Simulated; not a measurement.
**NaI: a sweep of the sphere radii**

How much do the results for NaI depend on the sphere radii?

Method: DFT, PBE, all-electron LAPW, scalar-relativistic.

3 further runs of the same task are left out: 2 that didn't finish, 1 set aside as unsound or not needed.

## 1. Starting point

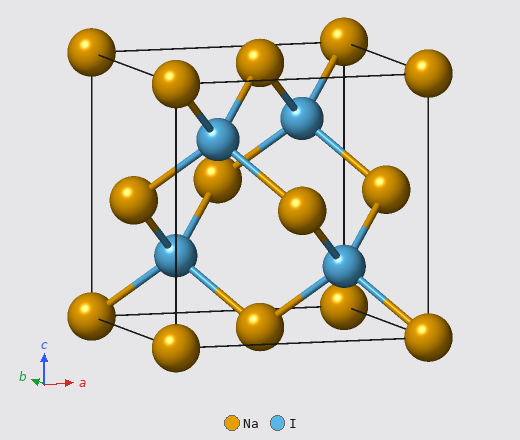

Start, viewed slightly off an axis; sodium amber, iodine blue. Atoms on the faces are drawn again on the opposite ones. The cell drawn here is the conventional one.

As a file:

```
Na I
1.0
     0.00000    3.58138    3.58138
     3.58138    0.00000    3.58138
     3.58138    3.58138    0.00000
Na I
1 1
Direct
  0.00000 0.00000 0.00000
  0.25000 0.25000 0.25000
```

The cell was relaxed by PAW from a hypothetical start (zincblende type); it needn't be the stable phase of this composition.

Atoms are numbered in the order of the input: Na1, I2.

## 2. With all sphere radii typed as 1.004 Å

input.yaml

```yaml
crystal:
  lattice:
    - [0.0, 3.5813786433, 3.5813786433]
    - [3.5813786433, 0.0, 3.5813786433]
    - [3.5813786433, 3.5813786433, 0.0]
  atoms:
    - { symbol: Na, position: [0.0, 0.0, 0.0] }
    - { symbol: I, position: [0.25, 0.25, 0.25] }
kpoints:
  mp_grid: { grid: [10, 10, 10] }
scf:
  occupations: { method: fermi_dirac, width: 0.05 }
hamiltonian:
  xc: pbe
  pseudopotentials:
    kind: all_electron
    lapw: { basis_error: 0.001, muffin_tin_radii: { Na: 1.004, I: 1.004 } }
output:
  forces: true
  stress: true
  eigenvalues: true
```

The program printed, shortened:

```text
LAPW: plane waves up to 12.125 Å⁻¹, error target 1.0e-3 eV per atom; small_component_spin mean_spin; Na in spheres of 1.004 Å, 9 of its electrons in bands, Dirac shells []; I in spheres of 1.004 Å, 35 of its electrons in bands, Dirac shells []
[...]
Pseudopotentials: kind: all_electron
Pseudopotential: Na, LAPW, valence charge 9, Koelling and Harmon's equation, gaussian nucleus
Pseudopotential: I, LAPW, valence charge 35, Koelling and Harmon's equation, gaussian nucleus
Functional definition: PBE
[...]
Crystal: 2 atoms, lattice volume = 91.871 Å³
Basis set: ecut = 560.0998583390053 eV, 2733 PW (Γ), exchange–correlation at level 2
Bands: 27, of which v1, the nominal top of the filled ones, is band 22 counted from 1 (21 counted from 0)
Symmetry: 24 space group operations
Space group: F-43m (ITA 216), of the structure as read, at distance tolerance 4.5e-5 Å
k-points: 47 of 1000 (time reversal used)
[...]
SCF iter   1: F=—  HF=-198064.524267 eV  |F-HF|=—  |Δ(HF+E_count)|=         —  Δρ=1.25e-2  dr2=4.49e-1  ethr=1.02e-3  ⟨swp⟩=2.1  Hψ=7712  notcnv=0
[...]
SCF iter   6: F=-198064.424673 eV  HF=-198064.424672 eV  |F-HF|=8.12e-8  |Δ(HF+E_count)|=   8.08e-6  Δρ=3.93e-6  dr2=1.41e-8  ethr=4.38e-9  ⟨swp⟩=3.0  Hψ=3621  notcnv=0
[...]
SCF converged after 6 iterations
Free energy (F): -198064.424673 eV
[...]
E sigma→0 (E₀):  -198064.424673 eV
Fermi energy:    3.028568 eV
[...]
--- Forces (eV/Å), atoms counted from 1 ---
  atom   1  Na     0.00000000    -0.00000000    -0.00000000
  atom   2  I      0.00000000    -0.00000000    -0.00000000
[...]
--- Stress (GPa, compression-positive) ---
        0.010875       0.000000      -0.000000
        0.000000       0.010875       0.000000
       -0.000000       0.000000       0.010875
  P = ⅓ Tr σ = 0.0109 GPa (0.109 kbar)
--- Band table (eV; the first three rows and the last of 47) ---
[...]
```

Run time: 2.3 min. Hardware: 1 thread, shared host.

Read from it: pressure 0.01 GPa; gap on the k mesh 3.77 eV.

## 3. With all sphere radii typed as 1.171 Å

input.yaml, as its differences from that of step 2:

```diff
@@ -16,3 +16,3 @@
     kind: all_electron
-    lapw: { basis_error: 0.001, muffin_tin_radii: { Na: 1.004, I: 1.004 } }
+    lapw: { basis_error: 0.001, muffin_tin_radii: { Na: 1.171, I: 1.171 } }
 output:
```

The program printed, shortened:

```text
LAPW: plane waves up to 10.092 Å⁻¹, error target 1.0e-3 eV per atom; small_component_spin mean_spin; Na in spheres of 1.171 Å, 9 of its electrons in bands, Dirac shells []; I in spheres of 1.171 Å, 25 of its electrons in bands, Dirac shells []
[...]
[... 2 set-up lines as earlier in the session ...]
Pseudopotential: I, LAPW, valence charge 25, Koelling and Harmon's equation, gaussian nucleus
[... 1 set-up line as earlier in the session ...]
[...]
Crystal: 2 atoms, lattice volume = 91.871 Å³
Basis set: ecut = 388.0784901476263 eV, 1639 PW (Γ), exchange–correlation at level 2
Bands: 21, of which v1, the nominal top of the filled ones, is band 17 counted from 1 (16 counted from 0)
[... 2 set-up lines as earlier in the session ...]
k-points: 47 of 1000 (time reversal used)
[...]
SCF iter   1: F=—  HF=-198064.524175 eV  |F-HF|=—  |Δ(HF+E_count)|=         —  Δρ=1.24e-2  dr2=4.55e-1  ethr=1.34e-3  ⟨swp⟩=2.0  Hψ=6133  notcnv=0
[...]
the basis was enlarged: its passes take 46.7 KiB over the memory plan, 1 of 1 planned eigensolver slots
[...]
SCF iter   6: F=-198064.424695 eV  HF=-198064.424695 eV  |F-HF|=6.90e-8  |Δ(HF+E_count)|=   6.76e-6  Δρ=3.35e-6  dr2=1.23e-8  ethr=5.65e-9  ⟨swp⟩=3.0  Hψ=2867  notcnv=0
[...]
SCF converged after 6 iterations
Free energy (F): -198064.424695 eV
[...]
E sigma→0 (E₀):  -198064.424695 eV
Fermi energy:    3.028600 eV
[...]
--- Forces (eV/Å), atoms counted from 1 ---
  atom   1  Na     0.00000000    -0.00000000     0.00000000
  atom   2  I      0.00000000    -0.00000000     0.00000000
[...]
--- Stress (GPa, compression-positive) ---
        0.011220      -0.000000      -0.000000
       -0.000000       0.011220       0.000000
       -0.000000       0.000000       0.011220
  P = ⅓ Tr σ = 0.0112 GPa (0.112 kbar)
--- Band table (eV; the first three rows and the last of 47) ---
[... band rows left out ...]
[...]
```

It took 63 s on 1 thread, shared host.

In short: pressure 0.01 GPa; gap on the k mesh 3.77 eV.

## 4. The sweep in one table

| sphere radius (Å) | energy from the first row (meV/atom) | pressure (GPa) | gap on the k mesh (eV) | SCF cycles, all passes | time |
| --- | --- | --- | --- | --- | --- |
| all sphere radii typed as 1.004 Å | 0.00 | 0.01 | 3.77 | 6 | 2.3 min |
| all sphere radii typed as 1.171 Å | -0.01 | 0.01 | 3.77 | 6 | 63 s |

Energies are those extrapolated to zero smearing.

## 5. Summary of results

| quantity | value |
| --- | --- |
| largest change of energy from «all sphere radii typed as 1.004 Å» (zero smearing) | 0.0 meV/atom (all sphere radii typed as 1.171 Å) |
| gap, in all runs (LAPW) | 3.77 eV |

**Reading.** Across the runs the energy spans 0.0 meV/atom. A complete basis would give the same answer for any radius, so the spread shows part of the basis error. Spin-orbit coupling is left out, though the cell holds I; in elements this heavy it can shift bands and gaps by tenths of an eV.

These are semilocal Kohn-Sham gaps, which aren't the measured quantity. Such gaps usually fall short of the measured ones; spin-orbit coupling, left out here, narrows gaps with I, so the two errors partly cancel.
